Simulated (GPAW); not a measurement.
# Work function of 2H-MoSTe monolayer at several levels

Wanted: work functions and dipole of 2H-MoSTe monolayer, with the cost of each level. Where a layer proves gapped, the work function hangs on where the smearing puts the Fermi level, and the band edges take its place.

Calculated with GPAW 26.7.0; GPAW, PAW setups; layer in a repeated cell with vacuum, relaxation of atoms and in-plane cell, in the first sound run; inputs show where later runs differ.

## Step 1: The starting structure

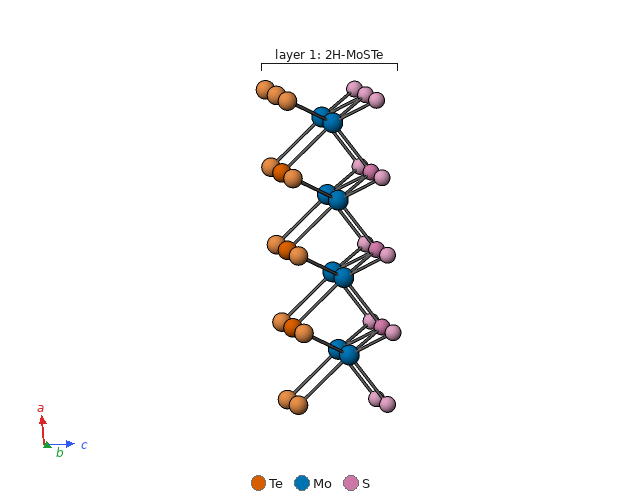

The cell as given, from the side, with the c axis across the page (tellurium orange, molybdenum blue, sulfur pink). 3×1×1 cells are drawn. Some periodic images of atoms are drawn too.

The cell holds 3 atoms: 1 Te, 1 Mo and 1 S. Its edges and angles: a = 3.365 Å, b = 3.365 Å, c = 19.499 Å, α = 90.0°, β = 90.0°, γ = 120.0°. Vacuum lies along c.

Structure file:

```cif
data_structure
_symmetry_space_group_name_H-M 'P 1'
_symmetry_Int_Tables_number 1
_cell_length_a 3.3650
_cell_length_b 3.3650
_cell_length_c 19.4994
_cell_angle_alpha 90.000
_cell_angle_beta 90.000
_cell_angle_gamma 120.000
_cell_volume 191.22
loop_
_atom_site_label
_atom_site_type_symbol
_atom_site_fract_x
_atom_site_fract_y
_atom_site_fract_z
_atom_site_occupancy
Te1 Te 0.33333 0.66667 0.41027 1
Mo2 Mo 0.00000 0.00000 0.51267 1
S3 S 0.33333 0.66667 0.58973 1
```

## Step 2: Relaxing the atoms

The atoms are relaxed first, since the surface dipole, and with it the work function, follows the positions of the outer layers.

run.py

```python
import json
import numpy as np
from ase import Atoms
from ase.filters import FrechetCellFilter
from ase.optimize import BFGS
from gpaw import GPAW, PW

slab = Atoms(
    ['Te', 'Mo', 'S'],
    positions=[
        [-0.00000, 1.94278, 8.00000],
        [0.00000, 0.00000, 9.99684],
        [-0.00000, 1.94278, 11.49935]],
    cell=[[3.365, 0.0, 0.0], [-1.6825, 2.91418, 0.0], [0.0, 0.0, 19.4994]],
    pbc=[True, True, True])

slab.calc = GPAW(mode=PW(600), xc='PBE', kpts={'size': (9, 9, 1), 'gamma': True},
                 occupations={'name': 'fermi-dirac', 'width': 0.05}, nbands='160%',
                 convergence={'density': 1e-05}, maxiter=200,
                 symmetry={'tolerance': 1e-3}, txt='slab.txt')
result = {}
# The in-plane cell is free; stress needs a cell that repeats along all three vectors
path = []
opt = BFGS(FrechetCellFilter(slab, mask=[1, 1, 0, 0, 0, 1]), maxstep=0.2)
opt.attach(lambda: path.append((slab.get_potential_energy(), slab.positions.tolist(), slab.get_forces().tolist())))
result['relaxed'] = bool(opt.run(fmax=0.02, steps=45))
result['path'] = path
result['cell'] = slab.cell.tolist()
print('in-plane lattice', slab.cell.cellpar().round(4)[[0, 1, 5]])
energy = slab.get_potential_energy()
fermi = slab.calc.get_fermi_level()
v = slab.calc.get_electrostatic_potential().mean((0, 1)) - fermi
n = slab.calc.get_pseudo_density().mean((0, 1))
L = slab.cell[2, 2]
z = np.arange(len(v)) * L / len(v)
low, high = slab.positions[:, 2].min(), slab.positions[:, 2].max()
below, above = np.interp([low - 5.8, high + 5.8], z, v)
slopes = [np.interp(x, z, np.gradient(v, z)) for x in (low - 5.8, high + 5.8)]
eps = np.array([[slab.calc.get_eigenvalues(k, s) for k in range(len(slab.calc.get_ibz_k_points()))]
                for s in range(slab.calc.get_number_of_spins())]) - fermi
top, bottom = eps[eps < 0].max(), eps[eps > 0].min()
dipole = slab.get_dipole_moment()[2]
print(f'energy {energy:.4f} eV, Fermi level {fermi:.4f} eV, dipole {dipole:.5f} e A')
print(f'potential 5.8 A off the faces, from the Fermi level: lower {below:.4f} eV, upper {above:.4f} eV')
print(f'slope of the potential there: lower {slopes[0]:.5f}, upper {slopes[1]:.5f} eV/A')
print(f'nearest levels on the mesh: {top:.4f} and {bottom:.4f} eV')
print('magnetic moment', round(slab.get_magnetic_moment(), 3))
result.update(energy=energy, fermi=fermi, dipole=dipole, below=below, above=above, slopes=slopes, edges=[top, bottom],
              z=z.tolist(), v=v.tolist(), n=n.tolist(), positions=slab.positions.tolist(),
              forces=slab.get_forces(apply_constraint=False).tolist(), moments=slab.get_magnetic_moments().tolist())
json.dump(result, open('result.json', 'w'))
```

Launch:

```bash
OMP_NUM_THREADS=1 OPENBLAS_NUM_THREADS=1 python run.py
```

Output:

```text
Step          Energy          fmax
BFGS:    0      -20.070312        1.070922
BFGS:    1      -20.095435        0.832614
BFGS:    2      -20.128555        0.254253
BFGS:    3      -20.130336        0.135161
BFGS:    4      -20.131443        0.084632
BFGS:    5      -20.132426        0.101193
BFGS:    6      -20.132986        0.096275
BFGS:    7      -20.133382        0.042407
BFGS:    8      -20.133458        0.012092
in-plane lattice [  3.3626   3.3626 120.    ]
energy -20.1335 eV, Fermi level -0.2018 eV, dipole -0.11193 e A
potential 5.8 A off the faces, from the Fermi level: lower 4.3818 eV, upper 4.8607 eV
slope of the potential there: lower -0.10576, upper -0.10585 eV/A
nearest levels on the mesh: -0.5102 and 0.5164 eV
magnetic moment 0.0
```

Run time: 3.7 min. Hardware: 1 thread of Arm Neoverse V1, shared host; peak memory 0.32 GiB.

This step gave:

- dipole along the normal: -0.1119 e·Å
- levels nearest the Fermi level on the mesh: -0.5102, 0.5164 eV from the Fermi level

Table of electrostatic potential energy of an electron (without an applied field's), less the Fermi level, planar mean by z:

```
z (Å)  electrostatic potential energy of an electron (without an applied field's), less the Fermi level, planar mean (eV)
    0                                                                                                                4.62
    2                                                                                                                4.41
    4                                                                                                                4.20
    6                                                                                                                3.78
    8                                                                                                               -23.7
   10                                                                                                               -20.1
   12                                                                                                               -2.40
   14                                                                                                                5.19
   16                                                                                                                4.99
   18                                                                                                                4.78
```

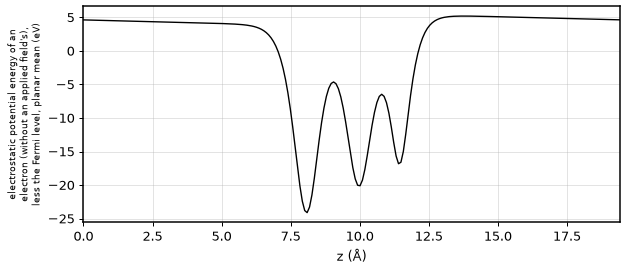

Electrostatic potential energy of an electron (without an applied field's), less the Fermi level, planar mean, plotted against z.

Pseudo valence density, planar mean against z:

```
z (Å)  pseudo valence density, planar mean (e/Å³)
    4                                      3.1e-5
    5                                      5.4e-4
    6                                     0.00958
    7                                       0.141
    8                                       0.123
    9                                       0.365
   10                                        1.40
   11                                       0.478
   12                                       0.302
   13                                      0.0200
   14                                      8.9e-4
   15                                      4.7e-5
```

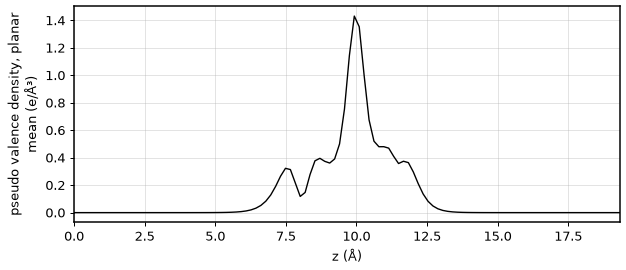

Pseudo valence density, planar mean, plotted against z.

The relaxation lowered the energy of the cell by 0.0631 eV (energies extrapolated to zero smearing; the optimiser's log prints free energies). The largest force left on a free atom is 0.012 eV/Å.

## Step 3: The slab's potential

With the geometry fixed, the planar mean of the potential gives the vacuum level on each side.

This step: GPAW, PAW setups; slab in vacuum (GPAW 26.7.0).

The cell differs from the one that the last finished run ended in (c 19.499 → 19.373 Å).

Edit run.py of step 2 so:

```diff
@@ -3,4 +3,2 @@
 from ase import Atoms
-from ase.filters import FrechetCellFilter
-from ase.optimize import BFGS
 from gpaw import GPAW, PW
@@ -10,21 +8,14 @@
     positions=[
-        [-0.00000, 1.94278, 8.00000],
-        [0.00000, 0.00000, 9.99684],
-        [-0.00000, 1.94278, 11.49935]],
-    cell=[[3.365, 0.0, 0.0], [-1.6825, 2.91418, 0.0], [0.0, 0.0, 19.4994]],
-    pbc=[True, True, True])
+        [0.00000, 1.94141, 8.00000],
+        [-0.00000, 0.00000, 9.89988],
+        [0.00000, 1.94141, 11.37313]],
+    cell=[[3.36262, -0.0, 0.0], [-1.68131, 2.91212, 0.0], [0.0, 0.0, 19.3731]],
+    pbc=[True, True, False])
 
-slab.calc = GPAW(mode=PW(600), xc='PBE', kpts={'size': (9, 9, 1), 'gamma': True},
+slab.calc = GPAW(mode=PW(400), xc='PBE', kpts={'size': (9, 9, 1), 'gamma': True},
                  occupations={'name': 'fermi-dirac', 'width': 0.05}, nbands='160%',
                  convergence={'density': 1e-05}, maxiter=200,
+                 poissonsolver={'dipolelayer': 'xy'},
                  symmetry={'tolerance': 1e-3}, txt='slab.txt')
 result = {}
-# The in-plane cell is free; stress needs a cell that repeats along all three vectors
-path = []
-opt = BFGS(FrechetCellFilter(slab, mask=[1, 1, 0, 0, 0, 1]), maxstep=0.2)
-opt.attach(lambda: path.append((slab.get_potential_energy(), slab.positions.tolist(), slab.get_forces().tolist())))
-result['relaxed'] = bool(opt.run(fmax=0.02, steps=45))
-result['path'] = path
-result['cell'] = slab.cell.tolist()
-print('in-plane lattice', slab.cell.cellpar().round(4)[[0, 1, 5]])
 energy = slab.get_potential_energy()
```

Output:

```text
energy -20.0808 eV, Fermi level -0.1820 eV, dipole -0.07943 e A
potential 5.8 A off the faces, from the Fermi level: lower 3.9060 eV, upper 5.3684 eV
slope of the potential there: lower 0.00002, upper -0.00003 eV/A
nearest levels on the mesh: -0.5025 and 0.5108 eV
magnetic moment 0.0
```

The job ended after 16 s (1 thread; peak memory 0.18 GiB).

This step gave:

```yaml
dipole_along_the_normal: -0.07943 e·Å
levels_nearest_the_fermi_level_on_the_mesh: -0.5025, 0.5108 eV from the Fermi level
upper_work_function: 5.368 eV
lower_work_function: 3.906 eV
upper_ionisation_energy: 5.871 eV
```

The electrostatic potential energy of an electron (without an applied field's), less the Fermi level, planar mean by z:

```
z (Å)  electrostatic potential energy of an electron (without an applied field's), less the Fermi level, planar mean (eV)
    0                                                                                                                4.64
    2                                                                                                                3.91
    4                                                                                                                3.91
    6                                                                                                                3.64
    8                                                                                                               -24.0
   10                                                                                                               -19.5
   12                                                                                                              -0.930
   14                                                                                                                5.36
   16                                                                                                                5.37
   18                                                                                                                5.37
```

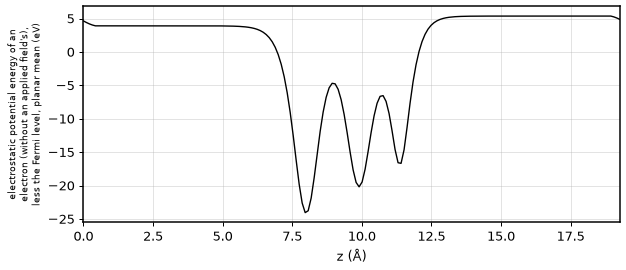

Electrostatic potential energy of an electron (without an applied field's), less the Fermi level, planar mean, plotted against z.

Pseudo valence density, planar mean against z:

```
z (Å)  pseudo valence density, planar mean (e/Å³)
    4                                      4.4e-5
    5                                      7.1e-4
    6                                      0.0119
    7                                       0.170
    8                                       0.126
    9                                       0.367
   10                                        1.33
   11                                       0.474
   12                                       0.265
   13                                      0.0158
   14                                      6.6e-4
   15                                      3.6e-5
```

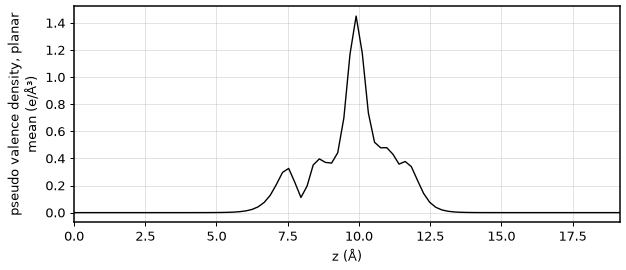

Pseudo valence density, planar mean against z.

The layer is gapped, so the Fermi level lies somewhere inside the gap, set by smearing and numerics, and these work functions are no property of the material; the band edges below the vacuum level are. The potential is flat to 2.8e-5 eV/Å where it is read, so the vacuum is wide enough.

## Step 4: OptPBE vdW: xc = "optPBE-vdW"

The same geometry under optPBE-vdW, to see how far the functional moves the levels against the vacuum (the van der Waals functionals take revPBE setups).

Edit run.py of step 3 so:

```diff
@@ -14,3 +14,3 @@
 
-slab.calc = GPAW(mode=PW(400), xc='PBE', kpts={'size': (9, 9, 1), 'gamma': True},
+slab.calc = GPAW(mode=PW(400), xc='optPBE-vdW', kpts={'size': (9, 9, 1), 'gamma': True},
                  occupations={'name': 'fermi-dirac', 'width': 0.05}, nbands='160%',
```

Output:

```text
energy -54.0172 eV, Fermi level -0.3539 eV, dipole -0.08129 e A
potential 5.8 A off the faces, from the Fermi level: lower 4.1234 eV, upper 5.6202 eV
slope of the potential there: lower 0.00000, upper -0.00002 eV/A
nearest levels on the mesh: -0.5075 and 0.5082 eV
magnetic moment 0.0
```

Wall time 23 s (1 thread); peak memory 0.3 GiB.

This step gave:

```
dipole along the normal                    : -0.08129 e·Å
levels nearest the Fermi level on the mesh : -0.5075, 0.5082 eV from the Fermi level
upper work function                        : 5.620 eV
lower work function                        : 4.123 eV
upper ionisation energy                    : 6.128 eV
```

The electrostatic potential energy of an electron (without an applied field's), less the Fermi level, planar mean by z:

```
z (Å)  electrostatic potential energy of an electron (without an applied field's), less the Fermi level, planar mean (eV)
    0                                                                                                                4.87
    1                                                                                                                4.12
    2                                                                                                                4.12
    3                                                                                                                4.12
    4                                                                                                                4.12
    5                                                                                                                4.10
    6                                                                                                                3.82
    7                                                                                                              -0.381
    8                                                                                                               -23.9
    9                                                                                                               -4.76
   10                                                                                                               -19.5
   11                                                                                                               -9.70
   12                                                                                                              -0.824
   13                                                                                                                5.30
   14                                                                                                                5.60
   15                                                                                                                5.62
   16                                                                                                                5.62
   17                                                                                                                5.62
   18                                                                                                                5.62
   19                                                                                                                5.55
```

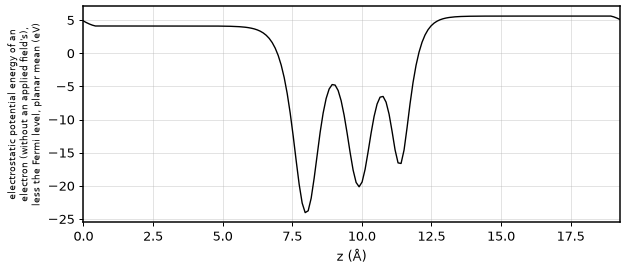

Electrostatic potential energy of an electron (without an applied field's), less the Fermi level, planar mean against z.

Pseudo valence density, planar mean against z:

```
z (Å)  pseudo valence density, planar mean (e/Å³)
    4                                      6.3e-5
    5                                      8.6e-4
    6                                      0.0124
    7                                       0.169
    8                                       0.126
    9                                       0.365
   10                                        1.33
   11                                       0.475
   12                                       0.264
   13                                      0.0164
   14                                      8.0e-4
   15                                      5.2e-5
```

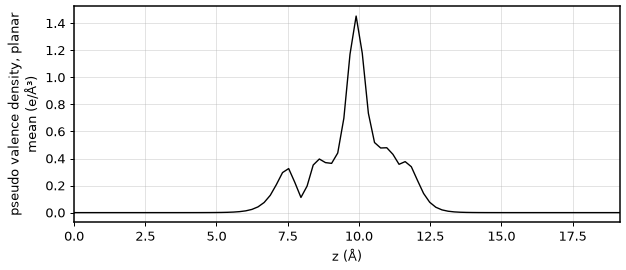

Pseudo valence density, planar mean against z.

Force by atom:

```
atom  x (eV/Å)  y (eV/Å)  z (eV/Å)   size
 Te1     0.000     0.000    -0.305  0.305
 Mo2     0.000     0.000    -0.042  0.042
  S3     0.000     0.000     0.347  0.347
```

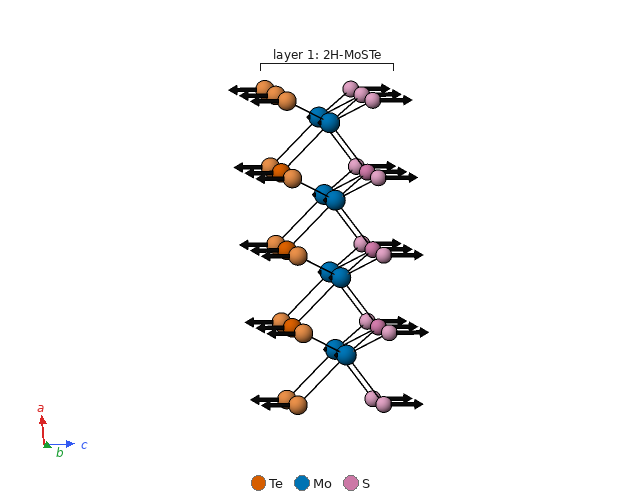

Force as arrows, the longest 0.347 eV/Å. 3×1×1 cells are drawn. Some periodic images of atoms are drawn too.

The highest filled level lies 0.507 eV under the Fermi level, so the ionisation energy from the upper face is 5.620 + 0.507 = 6.128 eV, against 5.871 eV in the base run.

## Step 5: Self-consistent run: xc = "RPBE"

The same geometry under RPBE, to see how far the functional moves the levels against the vacuum.

Edit run.py of step 4 so:

```diff
@@ -14,3 +14,3 @@
 
-slab.calc = GPAW(mode=PW(400), xc='optPBE-vdW', kpts={'size': (9, 9, 1), 'gamma': True},
+slab.calc = GPAW(mode=PW(400), xc='RPBE', kpts={'size': (9, 9, 1), 'gamma': True},
                  occupations={'name': 'fermi-dirac', 'width': 0.05}, nbands='160%',
```

Output:

```text
energy -18.8559 eV, Fermi level -0.0893 eV, dipole -0.08073 e A
potential 5.8 A off the faces, from the Fermi level: lower 3.7979 eV, upper 5.2844 eV
slope of the potential there: lower 0.00001, upper -0.00003 eV/A
nearest levels on the mesh: -0.5052 and 0.5139 eV
magnetic moment 0.0
```

Wall time 15 s (1 thread); peak memory 0.18 GiB.

Numbers from this step:

```
dipole along the normal                    : -0.08073 e·Å
levels nearest the Fermi level on the mesh : -0.5052, 0.5139 eV from the Fermi level
upper work function                        : 5.284 eV
lower work function                        : 3.798 eV
upper ionisation energy                    : 5.790 eV
```

The electrostatic potential energy of an electron (without an applied field's), less the Fermi level, planar mean by z:

```
z (Å)  electrostatic potential energy of an electron (without an applied field's), less the Fermi level, planar mean (eV)
    0                                                                                                                4.54
    2                                                                                                                3.80
    4                                                                                                                3.80
    6                                                                                                                3.53
    8                                                                                                               -24.1
   10                                                                                                               -19.6
   12                                                                                                               -1.01
   14                                                                                                                5.27
   16                                                                                                                5.28
   18                                                                                                                5.28
```

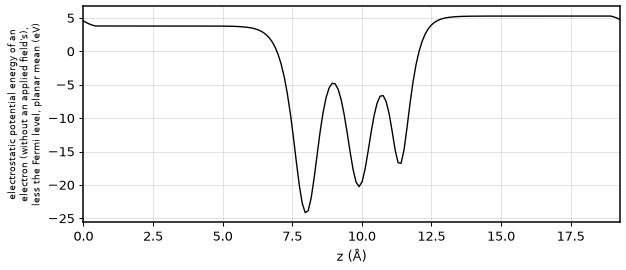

Electrostatic potential energy of an electron (without an applied field's), less the Fermi level, planar mean against z.

The highest filled level lies 0.505 eV under the Fermi level, so the ionisation energy from the upper face is 5.284 + 0.505 = 5.790 eV, against 5.871 eV in the base run.

(Part 1 of 3 ends here.)

[Logs are printed without paths, hosts, clocks, repeated set-up lines and the standing remarks that a program may print on its own settings, such as how far it seeks lower states.]

[Hosts, paths, dates, database ids (printed as entryN), source tags and the programs' standing remarks are cut or masked in the printed files.]
